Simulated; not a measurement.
# KHfO2: from a guess to a relaxed structure, part 3 of 4

Where does this trial cell of KHfO2 go when cell and atoms are let free?

DFT PBE, scalar-relativistic, plane waves, PAW.

### Step 4. Full relaxation

The end of the coarse run is made exact in the group found at a tolerance of 0.06 Å and reduced to its primitive cell.

input.yaml

```yaml
crystal:
  lattice:
    - [3.7388471155, 0.0, 0.0]
    - [-1.8694235577, 3.2379365829, 0.0]
    - [0.0, 0.0, 7.2906037251]
  atoms:
    - { symbol: K, position: [0.0, 0.0, 0.5] }
    - { symbol: Hf, position: [0.0, 0.0, 0.0] }
    - { symbol: O, position: [0.6666666667, 0.3333333333, 0.5] }
    - { symbol: O, position: [0.3333333333, 0.6666666667, 0.0] }
basis:
  ecutwfc: 420
kpoints:
  mp_grid: { grid: [12, 12, 6] }
hamiltonian:
  xc: pbe
scf:
  occupations: { method: gaussian, width: 0.1 }
output:
  forces: true
  stress: true
  eigenvalues: true
  write_density: true
  write_potential: true
  elf: true
  volumetric_format: npy
relax:
  adjacent_minimum: "off"
  f_tol: 0.01
  max_steps: 80
  cell: { stress_tol: 0.05 }
```

Started as:

```
$ dft run input.yaml --threads 1 --pin off --max-ram 2560MiB --backend cpu --events-out ev --progress --plain --runs-dir out
```

The log of the run:

```text
Warning: RAYON_NUM_THREADS=1 ignored (pool sized by the plan → 1); use --threads N
Engine: dft, x86_64-unknown-linux-gnu
Pseudopotentials: kind: paw
Pseudopotential: K, paw, valence charge 9, recommended cutoff 420 eV (normal), K.paw
Pseudopotential: Hf, paw, valence charge 26, recommended cutoff 420 eV (normal), Hf.paw
Pseudopotential: O, paw, valence charge 6, recommended cutoff 420 eV (normal), O.paw
Functional definition: PBE
  parameter kappa = 0.804
  parameter beta = 0.06672455060314922
  exchange = pbe_x(kappa = kappa, mu = beta*pi^2/3)
  correlation = pbe_c(beta = beta)
Crystal: 4 atoms, lattice volume = 88.261 Å³
Basis set: ecut = 420 eV, 1753 PW (Γ), exchange–correlation on 50×50×100 points (8 copies of the dense FFT grid, shifted against one another)
Bands: 29, of which v1, the nominal top of the filled ones, is band 24 counted from 1 (23 counted from 0)
Symmetry: 12 space group operations
Space group: P-6m2 (ITA 187), of the structure as read, at distance tolerance 4.5e-5 Å
k-points: 76 of 864 (time reversal used)
Non-local potential: K, projectors of the file, l = 0: 3, l = 1: 2, l = 2: 2
Non-local potential: Hf, projectors of the file, l = 0: 3, l = 1: 2, l = 2: 2, l = 3: 3
Non-local potential: O, projectors of the file, l = 0: 2, l = 1: 2, l = 2: 1
PAW form: soft (Blöchl's): semilocal exchange-correlation on the pseudo side does not see the compensation charge
PAW one-centre angular grid: K, 110 points (default); XC on 64 Gauss nodes
PAW one-centre angular grid: Hf, 590 points (default); XC on 64 Gauss nodes
PAW one-centre angular grid: O, 110 points (default); XC on 64 Gauss nodes
Initial density: superposition of atomic densities (neutral atoms: chi_scale 0, normalization atom), corrected by the library's trained network
Initial wavefunctions: pseudopotential atomic-orbital guess
Functional: x = pbe(κ = 0.804, μ = 0.2195149727645171), c = pbe(β = 0.06672455060314922)
SCF iter   1: F=—  HF=-18391.686532 eV  |F-HF|=—  |Δ(HF+E_count)|=         —  Δρ=4.08e-2  dr2=3.35e0  ethr=1.77e-3  ⟨swp⟩=5.8  Hψ=8496  notcnv=0
preconditioner: auto → LDOS  [metal: Δε(μ)=0.002 eV  Ē_g=12.870 eV  σ=0.100 eV  W_gap=0.01  n_scr=22 (ndim 8)  ℏωp=24.7 eV  f_vac=0.189  D(μ)=4.55/eV (n_scr^D=36)  β→1.0]
SCF iter   2: F=—  HF=-18391.573370 eV  |F-HF|=—  |Δ(HF+E_count)|=   1.13e-1  Δρ=2.17e-2  dr2=2.54e-1  ethr=1.77e-3  ⟨swp⟩=2.0  Hψ=3684  notcnv=0  defer=40
SCF iter   3: F=—  HF=-18391.532746 eV  |F-HF|=—  |Δ(HF+E_count)|=   4.06e-2  Δρ=8.20e-3  dr2=1.00e-1  ethr=5.40e-4  ⟨swp⟩=2.0  Hψ=3949  notcnv=0  defer=40
SCF iter   4: F=—  HF=-18391.527007 eV  |F-HF|=—  |Δ(HF+E_count)|=   5.74e-3  Δρ=2.24e-3  dr2=5.25e-3  ethr=2.13e-4  ⟨swp⟩=1.0  Hψ=2812  notcnv=0  defer=40
SCF iter   5: F=—  HF=-18391.527071 eV  |F-HF|=—  |Δ(HF+E_count)|=   6.35e-5  Δρ=1.11e-3  dr2=1.53e-3  ethr=1.12e-5  ⟨swp⟩=2.0  Hψ=2688  notcnv=0  defer=40
SCF iter   6: F=—  HF=-18391.526976 eV  |F-HF|=—  |Δ(HF+E_count)|=   9.50e-5  Δρ=4.31e-4  dr2=1.70e-4  ethr=3.25e-6  ⟨swp⟩=2.0  Hψ=2688  notcnv=0  defer=40
SCF iter   7: F=—  HF=-18391.526950 eV  |F-HF|=—  |Δ(HF+E_count)|=   2.60e-5  Δρ=2.54e-4  dr2=5.74e-5  ethr=3.62e-7  ⟨swp⟩=3.0  Hψ=3657  notcnv=0  defer=40
SCF iter   8: F=—  HF=-18391.527100 eV  |F-HF|=—  |Δ(HF+E_count)|=   1.50e-4  Δρ=5.83e-5  dr2=4.09e-6  ethr=1.22e-7  ⟨swp⟩=2.0  Hψ=3478  notcnv=0  defer=40
SCF iter   9: F=—  HF=-18391.527100 eV  |F-HF|=—  |Δ(HF+E_count)|=   3.60e-7  Δρ=1.38e-5  dr2=1.97e-7  ethr=8.69e-9  ⟨swp⟩=2.0  Hψ=3653  notcnv=0  defer=40
SCF iter  10: F=-18391.527100 eV  HF=-18391.527100 eV  |F-HF|=7.61e-9  |Δ(HF+E_count)|=   1.03e-7  Δρ=3.26e-6  dr2=1.07e-8  ethr=2.13e-10  ⟨swp⟩=11.0  Hψ=14121  notcnv=0
SCF 1 converged in 10 iterations: F = -18391.527100 eV  dr2 = 1.07e-8
relax step   1: F+E_penalty+E_count = -18391.52710002 eV  Δ(F+E_penalty+E_count) = +0.000e0 eV  max|allowed force component| = 9.194e-17 eV/Å  Δτ_max = 0.0000 Å  P = +0.115 GPa  Ω = 88.261 Å³  (10 SCF iters, dr2 threshold 1.00e-7 eV, accepted)
Crystal: 4 atoms, lattice volume = 88.984 Å³
Basis set: ecut = 420 eV, 1765 PW (Γ), exchange–correlation on 50×50×100 points (8 copies of the dense FFT grid, shifted against one another)
Initial density: handed on by an earlier stage of this run
Initial wavefunctions: those handed on with the density
iter 1 solved again at ethr=5.05e-5 eV; its pass at ethr=3.10e-3 eV (dr2=2.37e-2 eV) is discarded
SCF iter   1: F=—  HF=-18391.527542 eV  |F-HF|=—  |Δ(HF+E_count)|=         —  Δρ=3.25e-3  dr2=2.31e-2  ethr=5.05e-5  ⟨swp⟩=2.2  Hψ=9843  notcnv=0
preconditioner: auto → LDOS  [metal: Δε(μ)=0.011 eV  Ē_g=12.096 eV  σ=0.100 eV  W_gap=0.06  n_scr=22 (ndim 8)  ℏωp=23.9 eV  f_vac=0.156  D(μ)=5.41/eV (n_scr^D=48)  β→1.0]
SCF iter   2: F=—  HF=-18391.526693 eV  |F-HF|=—  |Δ(HF+E_count)|=   8.49e-4  Δρ=1.12e-3  dr2=7.70e-4  ethr=4.92e-5  ⟨swp⟩=1.0  Hψ=2204  notcnv=0
SCF iter   3: F=—  HF=-18391.526694 eV  |F-HF|=—  |Δ(HF+E_count)|=   1.69e-6  Δρ=3.81e-4  dr2=1.66e-4  ethr=1.64e-6  ⟨swp⟩=2.1  Hψ=3399  notcnv=0
SCF iter   4: F=—  HF=-18391.526833 eV  |F-HF|=—  |Δ(HF+E_count)|=   1.39e-4  Δρ=1.27e-4  dr2=3.14e-5  ethr=3.52e-7  ⟨swp⟩=2.0  Hψ=3357  notcnv=0
SCF iter   5: F=—  HF=-18391.526826 eV  |F-HF|=—  |Δ(HF+E_count)|=   7.23e-6  Δρ=6.91e-5  dr2=4.39e-6  ethr=6.69e-8  ⟨swp⟩=2.0  Hψ=3298  notcnv=0
SCF iter   6: F=—  HF=-18391.526826 eV  |F-HF|=—  |Δ(HF+E_count)|=   3.14e-7  Δρ=3.10e-5  dr2=1.40e-6  ethr=9.33e-9  ⟨swp⟩=2.0  Hψ=3443  notcnv=0
SCF iter   7: F=—  HF=-18391.526826 eV  |F-HF|=—  |Δ(HF+E_count)|=   2.42e-7  Δρ=2.26e-5  dr2=4.98e-7  ethr=2.98e-9  ⟨swp⟩=2.3  Hψ=3026  notcnv=0
SCF iter   8: F=-18391.526826 eV  HF=-18391.526826 eV  |F-HF|=4.97e-8  |Δ(HF+E_count)|=   4.09e-8  Δρ=7.36e-6  dr2=6.20e-8  ethr=4.41e-10  ⟨swp⟩=7.9  Hψ=13134  notcnv=0
the search or the solves at the SCF's close seem to have found levels that the self-consistency loop had missed (the run counts 1). By its estimate they hold under 1e-12 electrons; where the run keeps them, the occupations were computed again with them
SCF 2 converged in 8 iterations: F = -18391.526826 eV  dr2 = 6.20e-8
relax step   2: F+E_penalty+E_count = -18391.52682616 eV  Δ(F+E_penalty+E_count) = +2.739e-4 eV  max|allowed force component| = 6.650e-17 eV/Å  Δτ_max = 0.0000 Å  P = +0.007 GPa  Ω = 88.984 Å³  energy of the carried Pulay correction = -1.301e-3 eV  (8 SCF iters, dr2 threshold 2.07e-7 eV, accepted)
Crystal: 4 atoms, lattice volume = 90.115 Å³
iter 1 solved again at ethr=1.67e-4 eV; its pass at ethr=3.10e-3 eV (dr2=7.84e-2 eV) is discarded
SCF iter   1: F=—  HF=-18391.528636 eV  |F-HF|=—  |Δ(HF+E_count)|=         —  Δρ=5.78e-3  dr2=7.75e-2  ethr=1.67e-4  ⟨swp⟩=1.0  Hψ=10642  notcnv=0
preconditioner: auto → LDOS  [metal: Δε(μ)=0.010 eV  Ē_g=12.082 eV  σ=0.100 eV  W_gap=0.06  n_scr=22 (ndim 8)  ℏωp=23.8 eV  f_vac=0.171  D(μ)=5.31/eV (n_scr^D=48)  β→1.0]
SCF iter   2: F=—  HF=-18391.525458 eV  |F-HF|=—  |Δ(HF+E_count)|=   3.18e-3  Δρ=1.97e-3  dr2=2.07e-3  ethr=1.65e-4  ⟨swp⟩=1.0  Hψ=2204  notcnv=0
SCF iter   3: F=—  HF=-18391.525469 eV  |F-HF|=—  |Δ(HF+E_count)|=   1.08e-5  Δρ=7.78e-4  dr2=1.15e-3  ethr=4.40e-6  ⟨swp⟩=2.0  Hψ=3559  notcnv=0
SCF iter   4: F=—  HF=-18391.525380 eV  |F-HF|=—  |Δ(HF+E_count)|=   8.95e-5  Δρ=2.14e-4  dr2=4.33e-5  ethr=2.44e-6  ⟨swp⟩=2.0  Hψ=2711  notcnv=0
SCF iter   5: F=—  HF=-18391.525541 eV  |F-HF|=—  |Δ(HF+E_count)|=   1.61e-4  Δρ=1.16e-4  dr2=1.59e-5  ethr=9.21e-8  ⟨swp⟩=2.1  Hψ=3820  notcnv=0
SCF iter   6: F=—  HF=-18391.525540 eV  |F-HF|=—  |Δ(HF+E_count)|=   1.07e-6  Δρ=7.97e-5  dr2=6.16e-6  ethr=3.38e-8  ⟨swp⟩=2.0  Hψ=3416  notcnv=0
SCF iter   7: F=—  HF=-18391.525539 eV  |F-HF|=—  |Δ(HF+E_count)|=   9.05e-7  Δρ=4.09e-5  dr2=1.57e-6  ethr=1.31e-8  ⟨swp⟩=2.0  Hψ=2906  notcnv=0
SCF iter   8: F=—  HF=-18391.525539 eV  |F-HF|=—  |Δ(HF+E_count)|=   2.10e-7  Δρ=1.03e-5  dr2=1.29e-7  ethr=3.35e-9  ⟨swp⟩=2.0  Hψ=3444  notcnv=0
SCF iter   9: F=-18391.525539 eV  HF=-18391.525539 eV  |F-HF|=4.01e-9  |Δ(HF+E_count)|=   2.82e-9  Δρ=3.44e-6  dr2=8.67e-9  ethr=1.69e-10  ⟨swp⟩=7.8  Hψ=13088  notcnv=0
SCF 3 converged in 9 iterations: F = -18391.525539 eV  dr2 = 8.67e-9
relax step   3: F+E_penalty+E_count = -18391.52553860 eV  Δ(F+E_penalty+E_count) = +1.288e-3 eV  max|allowed force component| = 2.265e-16 eV/Å  Δτ_max = 0.0000 Å  P = -0.048 GPa  Ω = 90.115 Å³  energy of the carried Pulay correction = -3.317e-3 eV  (9 SCF iters, dr2 threshold 7.94e-8 eV, accepted)
[... from here on, the SCF cycles and remarks between the steps are left out ...]
relax step   4: F+E_penalty+E_count = -18391.52563314 eV  Δ(F+E_penalty+E_count) = -9.454e-5 eV  max|allowed force component| = 1.954e-16 eV/Å  Δτ_max = 0.0000 Å  P = -0.006 GPa  Ω = 90.068 Å³  energy of the carried Pulay correction = -3.233e-3 eV  (6 SCF iters, dr2 threshold 1.20e-8 eV, accepted)
relax step   5: F+E_penalty+E_count = -18391.52975073 eV  Δ(F+E_penalty+E_count) = -4.118e-3 eV  max|allowed force component| = 2.752e-16 eV/Å  Δτ_max = 0.0000 Å  P = +0.070 GPa  Ω = 90.068 Å³  stress off target by 1.54e-1 GPa  SCF on the basis re-selected at this cell (its energy is not comparable with the rows above)  (8 SCF iters)
relax step   6: F+E_penalty+E_count = -18391.52893276 eV  Δ(F+E_penalty+E_count) = +8.180e-4 eV  max|allowed force component| = 2.799e-16 eV/Å  Δτ_max = 0.0000 Å  P = +0.036 GPa  Ω = 90.802 Å³  energy of the carried Pulay correction = -1.347e-3 eV  (9 SCF iters, dr2 threshold 5.92e-8 eV, accepted)
relax step   7: F+E_penalty+E_count = -18391.52799194 eV  Δ(F+E_penalty+E_count) = +9.408e-4 eV  max|allowed force component| = 1.480e-16 eV/Å  Δτ_max = 0.0000 Å  P = +0.000 GPa  Ω = 91.356 Å³  energy of the carried Pulay correction = -2.402e-3 eV  (9 SCF iters, dr2 threshold 1.09e-8 eV, accepted)
relax step   8: F+E_penalty+E_count = -18391.53070215 eV  Δ(F+E_penalty+E_count) = -2.710e-3 eV  max|allowed force component| = 1.717e-16 eV/Å  Δτ_max = 0.0000 Å  P = +0.023 GPa  Ω = 91.356 Å³  stress off target by 6.89e-2 GPa  SCF on the basis re-selected at this cell (its energy is not comparable with the rows above)  (8 SCF iters)
relax step   9: F+E_penalty+E_count = -18391.52997792 eV  Δ(F+E_penalty+E_count) = +7.242e-4 eV  max|allowed force component| = 1.065e-16 eV/Å  Δτ_max = 0.0000 Å  P = +0.006 GPa  Ω = 91.835 Å³  energy of the carried Pulay correction = -8.648e-4 eV  (9 SCF iters, dr2 threshold 1.19e-8 eV, accepted)
relax step  10: F+E_penalty+E_count = -18391.52963765 eV  Δ(F+E_penalty+E_count) = +3.403e-4 eV  max|allowed force component| = 1.545e-16 eV/Å  Δτ_max = 0.0000 Å  P = +0.000 GPa  Ω = 92.025 Å³  energy of the carried Pulay correction = -1.217e-3 eV  (11 SCF iters, accepted)
iter 1 solved again at ethr=1.56e-7 eV; its pass at ethr=3.10e-3 eV (dr2=7.31e-5 eV) is discarded
SCF iter   1: F=—  HF=-18391.530585 eV  |F-HF|=—  |Δ(HF+E_count)|=         —  Δρ=8.21e-5  dr2=1.13e-6  ethr=1.56e-7  ⟨swp⟩=3.0  Hψ=14413  notcnv=0
preconditioner: auto → LDOS  [metal: Δε(μ)=0.027 eV  Ē_g=12.086 eV  σ=0.100 eV  W_gap=0.15  n_scr=22 (ndim 8)  ℏωp=23.5 eV  f_vac=0.194  D(μ)=5.40/eV (n_scr^D=48)  β→1.0]
SCF iter   2: F=—  HF=-18391.530908 eV  |F-HF|=—  |Δ(HF+E_count)|=   3.22e-4  Δρ=1.85e-5  dr2=1.43e-7  ethr=2.41e-9  ⟨swp⟩=2.0  Hψ=3928  notcnv=0
SCF iter   3: F=—  HF=-18391.530908 eV  |F-HF|=—  |Δ(HF+E_count)|=   1.09e-7  Δρ=1.00e-5  dr2=1.73e-7  ethr=3.05e-10  ⟨swp⟩=2.0  Hψ=4004  notcnv=0
SCF iter   4: F=—  HF=-18391.530908 eV  |F-HF|=—  |Δ(HF+E_count)|=   7.82e-8  Δρ=3.75e-6  dr2=1.29e-8  ethr=3.05e-10  ⟨swp⟩=2.0  Hψ=3755  notcnv=0
SCF iter   5: F=—  HF=-18391.530908 eV  |F-HF|=—  |Δ(HF+E_count)|=   1.53e-7  Δρ=1.06e-6  dr2=1.70e-9  ethr=2.74e-11  ⟨swp⟩=2.1  Hψ=3211  notcnv=0
SCF iter   6: F=—  HF=-18391.530908 eV  |F-HF|=—  |Δ(HF+E_count)|=   6.48e-9  Δρ=3.84e-7  dr2=1.02e-10  ethr=3.62e-12  ⟨swp⟩=2.0  Hψ=3781  notcnv=0
SCF iter   7: F=—  HF=-18391.530908 eV  |F-HF|=—  |Δ(HF+E_count)|=  4.00e-10  Δρ=2.14e-7  dr2=4.29e-11  ethr=1.00e-12  ⟨swp⟩=5.2  Hψ=9376  notcnv=0
SCF iter   8: F=-18391.530908 eV  HF=-18391.530908 eV  |F-HF|=1.09e-11  |Δ(HF+E_count)|=  7.28e-12  Δρ=8.63e-8  dr2=7.43e-12  ethr=1.00e-12  ⟨swp⟩=5.0  Hψ=8605  notcnv=0
SCF 11 converged in 8 iterations: F = -18391.530908 eV  dr2 = 7.43e-12
relax step  11: F+E_penalty+E_count = -18391.53090773 eV  Δ(F+E_penalty+E_count) = -1.270e-3 eV  max|allowed force component| = 1.546e-16 eV/Å  Δτ_max = 0.0000 Å  P = +0.005 GPa  Ω = 92.025 Å³  stress off target by 2.77e-2 GPa  SCF on the basis re-selected at this cell (its energy is not comparable with the rows above)  (8 SCF iters)
basis re-selected at this cell: Δ(F+E_penalty+E_count) = -1.270e-3 eV, ΔP = +0.005 GPa vs the last step (what re-selecting the basis moved, of the pressure what is left beyond the Pulay correction that the steps carried, after the strain that the cell walked since its last selection, with what the two solves' SCF thresholds leave and, on support functions, any second-order correction that the steps lacked; it is no measure of the basis error at this ecutwfc). This SCF's stress stands 2.77e-2 GPa from its target on what of the cell is left free (relax.cell.stress_tol is 5.00e-2 GPa) and its largest allowed force component is 1.55e-16 eV/Å (relax.f_tol is 1.00e-2 eV/Å): within both
SCF converged after 8 iterations
Free energy (F): -18391.530908 eV
Harris-Foulkes:  -18391.530908 eV  (|F-HF|=1.09e-11)
Internal energy: -18391.503891 eV  (E = F + TS)
E sigma→0 (E₀):  -18391.517399 eV
Entropy (-TS):   -0.027017 eV (-6.754 meV/atom)
Fermi energy:    6.425553 eV
--- Per-component energies (eV) ---
  E_band       = -450.010240
  E_kinetic    = 1021.155297
  E_local      = -9660.529432  (includes V_loc(G=0)·N_el)
  E_nonlocal   = -1134.498581
  E_hartree    = 4305.243221
  E_xc         = -579.149329
  E_vxc        = -614.456755  (∫ρ·V_xc dr)
  E_paw        = -8022.885427  (= ΣΔE_a)
  E_vpaw       = 1327.827953  (= ΣTr[D̂ρ^β])
  E_aug_tail   = 0.004752  (compensation charges beyond the density's cutoff)
  E_ewald      = -4320.844391
  E_smearing   = -0.027017  (= −TS)
  E_closure    = 0.000000  (closes the sum)
  Σ components = -18391.530908   (vs F -18391.530908, Δ=0.00e0)
--- Forces (eV/Å), atoms counted from 1 ---
  atom   1  K      0.00000000     0.00000000     0.00000000
  atom   2  Hf     0.00000000     0.00000000    -0.00000000
  atom   3  O      0.00000000    -0.00000000    -0.00000000
  atom   4  O      0.00000000     0.00000000     0.00000000
  max |Σ_I F_I| component: 1.30e-16 eV/Å
--- Stress (GPa, compression-positive) ---
       -0.005688       0.000000       0.000000
        0.000000      -0.005688      -0.000000
        0.000000      -0.000000       0.027727
  P = ⅓ Tr σ = 0.0055 GPa (0.055 kbar)
--- Band table (eV; the first three rows and the last of 76) ---
  k-point 0: bands = ["-57.5650", "-26.1981", "-26.0954", "-26.0954", "-21.0994", "-13.8197", "-8.9483", "-7.5457", "-7.5435", "-7.5435", "-7.5261", "-7.5261", "-7.4088", "-7.3784", "-4.8111", "-4.5535", "-4.5535", "-0.3575", "-0.3575", "1.4287", "4.7153", "5.4312", "5.4312", "5.6037", "7.3246", "8.0191", "8.0191", "9.6021", "11.3242"]
  k-point 1: bands = ["-57.5650", "-26.1981", "-26.0954", "-26.0954", "-21.0994", "-13.8197", "-8.9483", "-7.5457", "-7.5435", "-7.5435", "-7.5261", "-7.5261", "-7.4088", "-7.3784", "-4.8122", "-4.5535", "-4.5535", "-0.3574", "-0.3574", "1.4258", "4.6827", "5.4311", "5.4311", "5.7324", "7.3346", "8.0208", "8.0208", "9.2728", "11.3235"]
  k-point 2: bands = ["-57.5650", "-26.1981", "-26.0954", "-26.0954", "-21.0993", "-13.8197", "-8.9483", "-7.5457", "-7.5435", "-7.5435", "-7.5261", "-7.5261", "-7.4088", "-7.3784", "-4.8144", "-4.5535", "-4.5535", "-0.3576", "-0.3576", "1.4193", "4.6317", "5.4309", "5.4309", "6.0087", "7.3665", "8.0242", "8.0242", "8.6781", "11.3220"]
  k-point 75: bands = ["-57.5596", "-26.2911", "-26.1900", "-26.1819", "-20.9414", "-13.1892", "-10.0999", "-7.5538", "-7.5350", "-7.5284", "-7.5234", "-7.5212", "-7.4571", "-7.4243", "-5.1229", "-4.6508", "-3.0978", "-0.1671", "0.9355", "1.0601", "5.1725", "5.4571", "5.8470", "6.3762", "6.7655", "6.8633", "8.8559", "9.8549", "10.9338"]
--- Relaxed structure (8 steps of the walk, 8 accepted, 3 SCFs on fresh bases) ---
  F+E_penalty+E_count = -18391.53090773 eV   max|allowed force component| = 1.546e-16 eV/Å   (the final SCF, on the basis selected at the relaxed cell)
  cell:  # Å, volume = 92.0249 Å³
    - [3.733768246524197, -2.882824740056086e-11, 1.8868402669670787e-34]
    - [-1.8668841232371325, 3.233538153348048, 2.5581190181803747e-34]
    - [3.6792637554488035e-34, 7.88413661881887e-34, 7.6221918174586225]
  atoms:
    - { symbol: K, position: [7.695205876076697e-33, 5.551481843318328e-34, 0.5000000000000001] }
    - { symbol: Hf, position: [-6.202201226238953e-34, 1.506830785851801e-33, 2.0590230357872116e-83] }
    - { symbol: O, position: [0.6666666666666667, 0.3333333333333333, 0.5000000000000001] }
    - { symbol: O, position: [0.33333333333333337, 0.6666666666666669, 1.0691058840368783e-50] }
```

Wall time 4.7 min (1 thread of Intel Xeon Platinum 8259CL at 2.50GHz (Skylake/Cascade Lake), shared host); peak memory 0.51 GiB.

The steps of the relaxation:

```csv
step,E - E(step 1) (eV/cell),largest force component (eV/Å),pressure (GPa),volume (Å³)
1,0.0000,0.0000,0.11,88.26
2,0.0003,0.0000,0.01,88.98
3,0.0016,0.0000,-0.05,90.12
4,0.0015,0.0000,-0.01,90.07
5,-0.0027,0.0000,0.07,90.07
6,-0.0018,0.0000,0.04,90.80
7,-0.0009,0.0000,0.00,91.36
8,-0.0036,0.0000,0.02,91.36
9,-0.0029,0.0000,0.01,91.83
10,-0.0025,0.0000,0.00,92.02
11,-0.0038,0.0000,0.01,92.02
```

Step 1 is the start. Steps 5, 8, 11 each repeat the geometry before them on a plane-wave basis chosen anew, so the energy can jump there without any move. The walk judges its steps with a correction for the finite basis (Pulay term) that this column leaves out, so accepted steps can climb here and lower ones be refused.

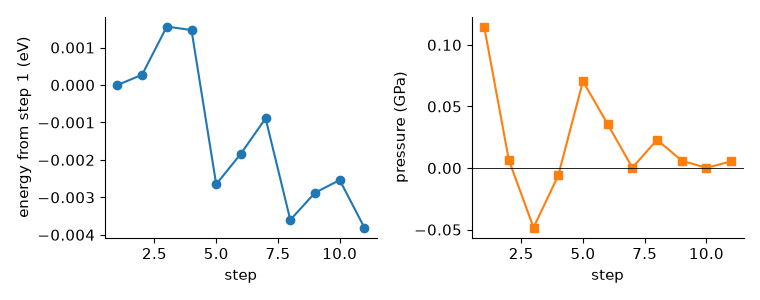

Energy and pressure along the relaxation.

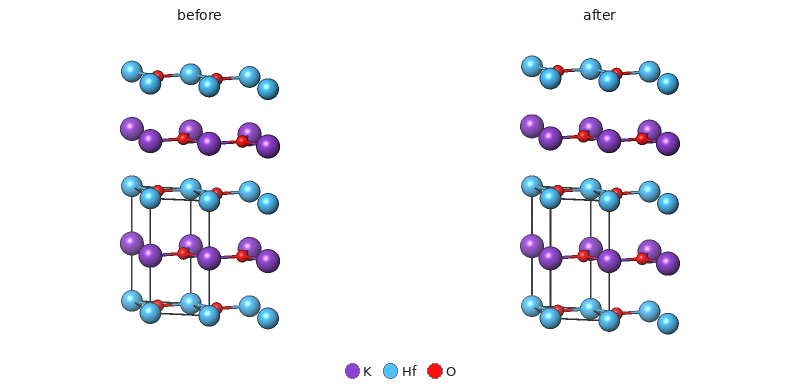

Before and after, at one scale.

|  | before | after | change |
| --- | --- | --- | --- |
| a (Å) | 3.739 | 3.734 | -0.1 % |
| b (Å) | 3.739 | 3.734 | -0.1 % |
| c (Å) | 7.291 | 7.622 | +4.5 % |
| volume (Å³/atom) | 22.07 | 23.01 | +4.3 % |
| shortest distance (Å) | 2.159 | 2.156 | -0.1 % |
| space group (0.01 Å) | P-6m2 | P-6m2 | same |

Forces and stress were held to the start's 12 operations: a distortion of lower symmetry was not tested.

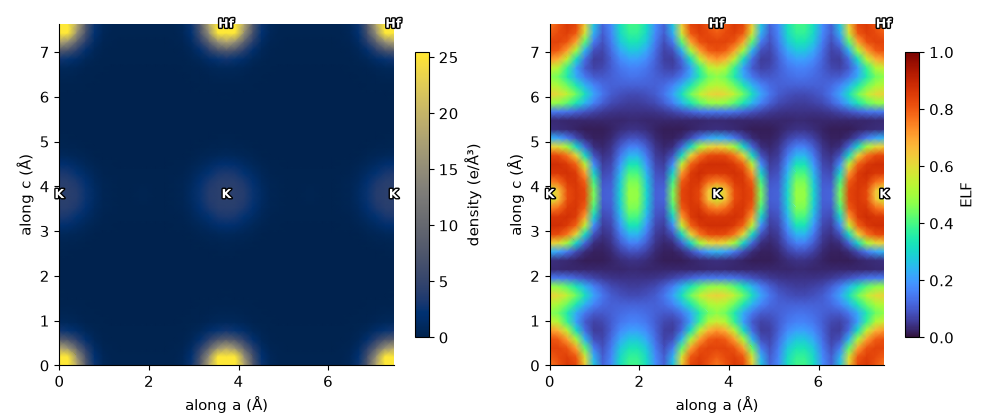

Density (left) and ELF (right) in a lattice plane of the grid's cell (edges 3.73 and 7.62 Å, at 0.000 of the third edge), which holds K and Hf. Only atoms in the plane are labelled; the density scale stops at 25.45 e/Å³. Both are smooth fields of the valence electrons: close to the nuclei they are not physical.

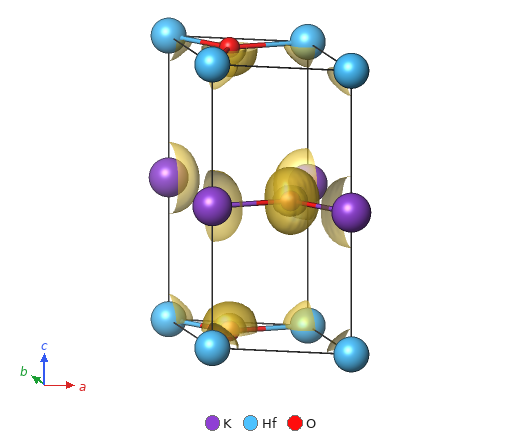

Surface of ELF = 0.78, drawn in one cell.

Maxima of ELF outside the ion cores: 0.85 beside O, off the lines to its neighbours, 0.7 Å from O; 0.84 in the shell around O, 0.6 Å from O; 0.62 beside Hf, off the lines to its neighbours, 1.6 Å from Hf.

(Continued in part 4 of 4.)
